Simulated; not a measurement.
```sh
dft run in.yaml --threads 2 --pin off --events-out ev --progress --plain --max-ram 4352MiB
```

```yaml
crystal:
  periodic: [false, false, false]
  atoms:
    - {symbol: C, position_ang: [0.149792, 0.785084, -0.138048]}
    - {symbol: Si, position_ang: [0.295784, -0.855878, 0.408146]}
    - {symbol: S, position_ang: [-0.993955, -2.279273, -0.684986]}
    - {symbol: H, position_ang: [-0.618779, -3.379423, -0.011949]}
basis:
  gaussian: {orbitals: "def2-TZVPPD.json"}
total_charge: -1
hamiltonian: {xc: pbe, dispersion: d4}
```

What structure does this define?

Formula CHSSi(-). This geometry has Cs symmetry. All atoms lie on one plane. Coordination: 1 Si bent; 1 S bent.

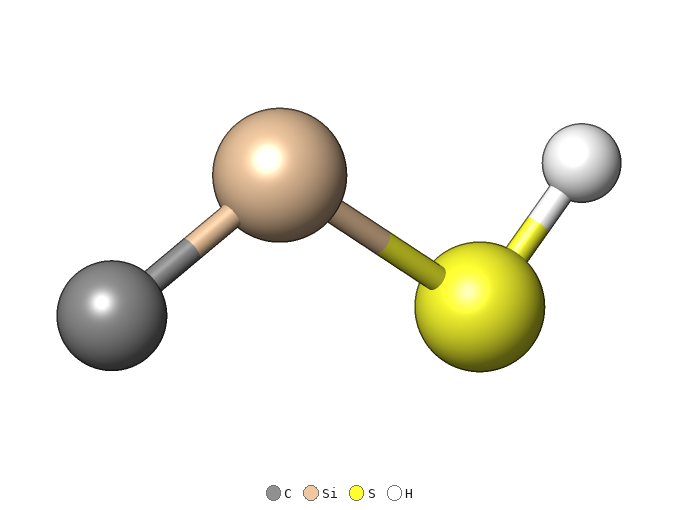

The PBE-D4/def2-TZVPPD run behind this (4 atoms in its input) took 1.7 s of wall time on 2 threads of Arm Neoverse V1. The host was shared, so the time is rough. The program was a development build.
